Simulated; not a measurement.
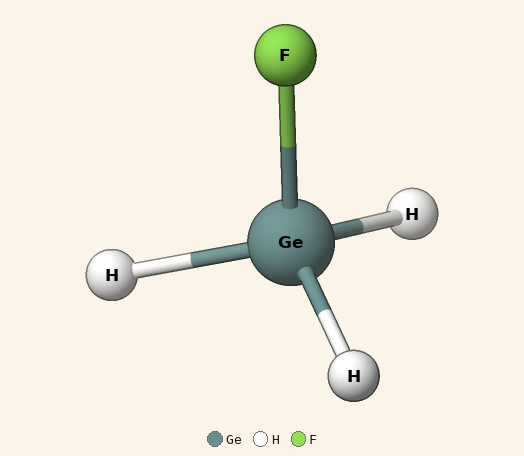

The geometry was computed by an optimisation with PBE0-D4/def2-TZVP. Level of theory: RKS PBE0-D4/def2-TZVPP.

**Give the LUMO energy (Kohn–Sham orbital) at this level.**

−0.14 eV.

**Estimate the HOMO energy (Kohn–Sham orbital).**

−9.69 eV.

Time and hardware: a run of the PBE0-D4/def2-TZVPP calculation behind this (5 atoms in its input) took 0.65 s on 4 threads of Arm Neoverse V1. The host was shared with other jobs. The program was a development build.
